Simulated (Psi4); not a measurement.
# Single-point calculation of GeF2

- system: GeF2
- method: MP2/def2-TZVP, RHF (Psi4 1.11)

The geometry comes from this level: PBE0-D4/def2-TZVP.

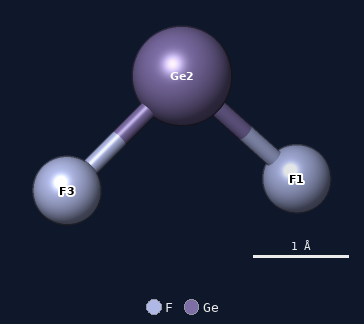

Figure 1. The structure (ball-and-stick view, seen at a tilt; atoms are numbered from 1 in the order of the input). Sticks mark near contacts. Bond lengths as drawn: F–Ge 1.74 Å.

### Input (f2ge.dat)
```
memory 1.6 GB

molecule mol {
  F     -0.675900    -1.101800    -0.497500
  Ge     0.637500    -0.295200     0.320200
  F      0.027600     1.332100     0.164100
  symmetry c1
}

set globals {
  basis def2-TZVP
  scf_type df
  num_frozen_docc 11
  scf_initial_accelerator none
}

energy("mp2")
```

Launch command:
```bash
psi4 f2ge.dat f2ge.out -n 1
```

### Log
```
Psi4 1.11 release

   => Loading Basis Set <=

    Name: DEF2-TZVP
    Role: ORBITAL
    Keyword: BASIS

         ---------------------------------------------------------
                                   SCF
                              RHF Reference
                        1 Threads,   1525 MiB Core
         ---------------------------------------------------------

  ==> Geometry <==

    Molecular point group: c1
    Full point group: Cs

    Geometry (in Angstrom), charge = 0, multiplicity = 1:

       Center              X                  Y                   Z               Mass
    ------------   -----------------  -----------------  -----------------  -----------------
         F           -1.179438767877    -0.950421019536     0.000000000000    18.998403162730
         GE           0.365695937142    -0.139979687084    -0.000000000000    73.921177761000
         F           -0.243453153324     1.495070127320     0.000000000000    18.998403162730

  Running in c1 symmetry.

  Rotational constants: A =      0.50496  B =      0.25883  C =      0.17112 [cm^-1]
  Rotational constants: A =  15138.21072  B =   7759.39511  C =   5129.94062 [MHz]
  Nuclear repulsion =  191.062717603408345

  Charge       = 0
  Multiplicity = 1
  Electrons    = 50
  Nalpha       = 25
  Nbeta        = 25

  ==> Algorithm <==

  SCF Algorithm Type is DF.
  DIIS enabled.
  MOM disabled.
  Fractional occupation disabled.
  Guess Type is SAD.
  Energy threshold   = 1.00e-08
  Density threshold  = 1.00e-08
  Integral threshold = 1.00e-12

  ==> Primary Basis <==

  Basis Set: DEF2-TZVP
    Blend: DEF2-TZVP
    Number of shells: 38
    Number of basis functions: 110
    Number of Cartesian functions: 127
    Spherical Harmonics?: true
    Max angular momentum: 3

   => Loading Basis Set <=

    Name: (DEF2-TZVP AUX)
    Role: JKFIT
    Keyword: DF_BASIS_SCF

  ==> Integral Setup <==

  DFHelper Memory: AOs need 0.041 GiB; user supplied 1.118 GiB.
  SCF_SUBTYPE=INCORE selected. In-core MEM_DF algorithm will be used.
  Using in-core AOs.

  ==> MemDFJK: Density-Fitted J/K Matrices <==

    J tasked:                   Yes
    K tasked:                   Yes
    wK tasked:                   No
    Memory [MiB]:              1144
    Algorithm:                 Core
    Schwarz Cutoff:           1E-12
    Mask sparsity (%):       2.1322
    Fitting Condition:        1E-10

   => Auxiliary Basis Set <=

  Basis Set: (DEF2-TZVP AUX)
    Blend: DEF2-UNIVERSAL-JKFIT
    Number of shells: 110
    Number of basis functions: 420
    Number of Cartesian functions: 557
    Spherical Harmonics?: true
    Max angular momentum: 5

  Minimum eigenvalue in the overlap matrix is 7.8201478675E-03.
  Reciprocal condition number of the overlap matrix is 1.9068916552E-03.
    Using symmetric orthogonalization.

  ==> Pre-Iterations <==

  SCF Guess: Superposition of Atomic Densities via on-the-fly atomic UHF (no occupation information).

   -------------------------
    Irrep   Nso     Nmo
   -------------------------
     A        110     110
   -------------------------
    Total     110     110
   -------------------------

  ==> Iterations <==

                           Total Energy        Delta E     RMS |[F,P]|

   @DF-RHF iter SAD: -2269.57748061736402   -2.26958e+03   0.00000e+00
   @DF-RHF iter   1: -2273.47353667355992   -3.89606e+00   2.32728e-02 DIIS
   @DF-RHF iter   2: -2273.93145673144772   -4.57920e-01   1.86126e-02 DIIS
   @DF-RHF iter   3: -2274.41356258688802   -4.82106e-01   4.80201e-04 DIIS
   @DF-RHF iter   4: -2274.41507819998469   -1.51561e-03   2.33375e-04 DIIS
   @DF-RHF iter   5: -2274.41528026767082   -2.02068e-04   6.06139e-05 DIIS
   @DF-RHF iter   6: -2274.41530160690672   -2.13392e-05   7.49362e-06 DIIS
   @DF-RHF iter   7: -2274.41530216494630   -5.58040e-07   1.95668e-06 DIIS
   @DF-RHF iter   8: -2274.41530220958703   -4.46407e-08   4.03133e-07 DIIS
   @DF-RHF iter   9: -2274.41530221178073   -2.19370e-09   1.07297e-07 DIIS
   @DF-RHF iter  10: -2274.41530221198445   -2.03727e-10   1.59977e-08 DIIS
   @DF-RHF iter  11: -2274.41530221199127   -6.82121e-12   3.91605e-09 DIIS
  Energy and wave function converged.

  ==> Post-Iterations <==

    Orbital Energies [Eh]
    ---------------------

    Doubly Occupied:

       1A   -405.302780     2A    -52.205953     3A    -46.293721
       4A    -46.292328     5A    -46.291666     6A    -26.269401
       7A    -26.269383     8A     -7.251620     9A     -5.227362
      10A     -5.223043    11A     -5.220385    12A     -1.712700
      13A     -1.709213    14A     -1.701149    15A     -1.697252
      16A     -1.692496    17A     -1.556284    18A     -1.528668
      19A     -0.757909    20A     -0.666612    21A     -0.652834
      22A     -0.642888    23A     -0.620268    24A     -0.610747
      25A     -0.431956

    Virtual:

      26A      0.016356    27A      0.111744    28A      0.148216
      29A      0.334832    30A      0.347199    31A      0.348583
      32A      0.360485    33A      0.377993    34A      0.417516
      35A      0.437315    36A      0.515868    37A      0.542774
      38A      0.746147    39A      0.758644    40A      0.827210
      41A      0.849711    42A      0.853727    43A      0.886685
      44A      1.038133    45A      1.045555    46A      1.054998
      47A      1.100272    48A      1.175912    49A      1.175927
      50A      1.183725    51A      1.232711    52A      1.273831
      53A      1.285588    54A      1.291909    55A      1.321545
      56A      1.570020    57A      1.589820    58A      2.275204
      59A      2.307683    60A      2.328099    61A      2.382889
      62A      2.593905    63A      2.615037    64A      2.646208
      65A      2.690001    66A      2.773584    67A      2.786599
      68A      2.933745    69A      2.952772    70A      3.000068
      71A      3.041083    72A      3.138039    73A      3.735737
      74A      3.737401    75A      3.752072    76A      3.818847
      77A      3.924393    78A      3.965425    79A      4.192423
      80A      4.358371    81A      4.442827    82A      4.456299
      83A      5.369380    84A      6.014734    85A      7.397845
      86A      7.399474    87A      7.414528    88A      7.416068
      89A      7.416678    90A      7.418129    91A      7.420476
      92A      7.432155    93A      7.445123    94A      7.455810
      95A      7.457150    96A      7.468825    97A      7.503797
      98A      7.508959    99A      8.893162   100A      8.915286
     101A      8.919747   102A      8.937427   103A      9.089845
     104A      9.118908   105A      9.148391   106A      9.253643
     107A      9.453650   108A      9.515415   109A     58.637741
     110A     58.746295

    Final Occupation by Irrep:
              A
    DOCC [    25 ]
    NA   [    25 ]
    NB   [    25 ]

  @DF-RHF Final Energy: -2274.41530221199127

   => Energetics <=

    Nuclear Repulsion Energy =            191.0627176034083448
    One-Electron Energy =               -3555.2988085900892656
    Two-Electron Energy =                1089.8207887746898450
    Total Energy =                      -2274.4153022119912748

Computation Completed

Properties will be evaluated at   0.000000,   0.000000,   0.000000 [a0]

Properties computed using the SCF density matrix

 Multipole Moments:

 ------------------------------------------------------------------------------------
     Multipole            Electronic (a.u.)      Nuclear  (a.u.)        Total (a.u.)
 ------------------------------------------------------------------------------------

 L = 1.  Multiply by 2.5417464519 to convert [e a0] to [Debye]
 Dipole X            :          3.0788060           -2.0857990            0.9930070
 Dipole Y            :         -1.1785977            0.7983941           -0.3802035
 Dipole Z            :          0.0000000            0.0000000            0.0000000
 Magnitude           :                                                    1.0633050

 ------------------------------------------------------------------------------------

	total time  =          1 seconds =       0.02 minutes

  //>>>>>>>>>>>>>>>>>>>>>>>>>>>>>>>>>>>//
  //               DFMP2               //
  //<<<<<<<<<<<<<<<<<<<<<<<<<<<<<<<<<<<//

   => Loading Basis Set <=

    Name: (DEF2-TZVP AUX)
    Role: RIFIT
    Keyword: DF_BASIS_MP2

	 --------------------------------------------------------
	                          DF-MP2
	      2nd-Order Density-Fitted Moller-Plesset Theory
	              RMP2 Wavefunction,   1 Threads

	 --------------------------------------------------------

   => Auxiliary Basis Set <=

  Basis Set: (DEF2-TZVP AUX)
    Blend: DEF2-TZVP-RI
    Number of shells: 81
    Number of basis functions: 311
    Number of Cartesian functions: 406
    Spherical Harmonics?: true
    Max angular momentum: 5

	 --------------------------------------------------------
	                 NBF =   110, NAUX =   311
	 --------------------------------------------------------
	   CLASS    FOCC     OCC    AOCC    AVIR     VIR    FVIR
	   PAIRS      11      25      14      85      85       0
	 --------------------------------------------------------

	-----------------------------------------------------------
	 ==================> DF-MP2 Energies <====================
	-----------------------------------------------------------
	 Reference Energy          =   -2274.4153022119912748 [Eh]
	 Singles Energy            =      -0.0000000000000000 [Eh]
	 Same-Spin Energy          =      -0.2030769996033751 [Eh]
	 Opposite-Spin Energy      =      -0.5251684531803602 [Eh]
	 Correlation Energy        =      -0.7282454527837353 [Eh]
	 Total Energy              =   -2275.1435476647748146 [Eh]
	-----------------------------------------------------------
	 ================> DF-SCS-MP2 Energies <==================
	-----------------------------------------------------------
	 SCS Same-Spin Scale       =       0.3333333333333333 [-]
	 SCS Opposite-Spin Scale   =       1.2000000000000000 [-]
	 SCS Same-Spin Energy      =      -0.0676923332011250 [Eh]
	 SCS Opposite-Spin Energy  =      -0.6302021438164322 [Eh]
	 SCS Correlation Energy    =      -0.6978944770175572 [Eh]
	 SCS Total Energy          =   -2275.1131966890088734 [Eh]
	-----------------------------------------------------------

	total time  =          0 seconds =       0.00 minutes

    Psi4 run time: 0:00:01.49
```

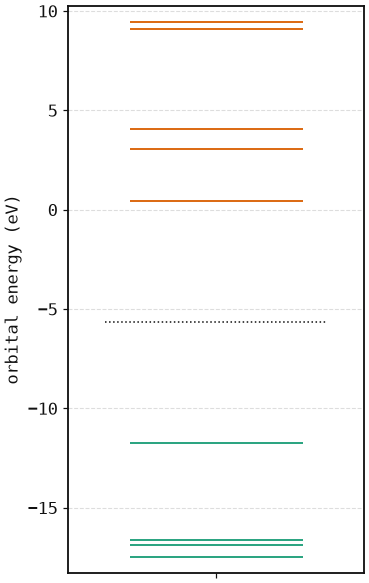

Figure 2. Orbital energies near the frontier (SCF reference); the dotted line parts filled from empty levels, and levels within 0.02 eV of each other stand side by side. Highest filled −11.75 eV, lowest empty 0.45 eV, 12.20 eV apart.

### Summary

```json
{"quantity": "outcome", "value": "converged"}
{"quantity": "total energy", "value": "−2275.143548 hartree"}
{"quantity": "SCF energy", "value": "−2274.415302 hartree"}
{"quantity": "MP2 energy", "value": "−2275.143548 hartree"}
{"quantity": "correlation energy", "value": "−0.728245 hartree"}
{"quantity": "basis functions", "value": "110"}
{"quantity": "HOMO of the SCF reference", "value": "−11.75 eV"}
{"quantity": "LUMO of the SCF reference", "value": "0.45 eV"}
{"quantity": "hardware", "value": "1 thread of AMD EPYC (Zen 3), 24 GiB of memory available, shared host"}
{"quantity": "wall time", "value": "2.6 s"}
{"quantity": "peak memory", "value": "0.26 GiB"}
```
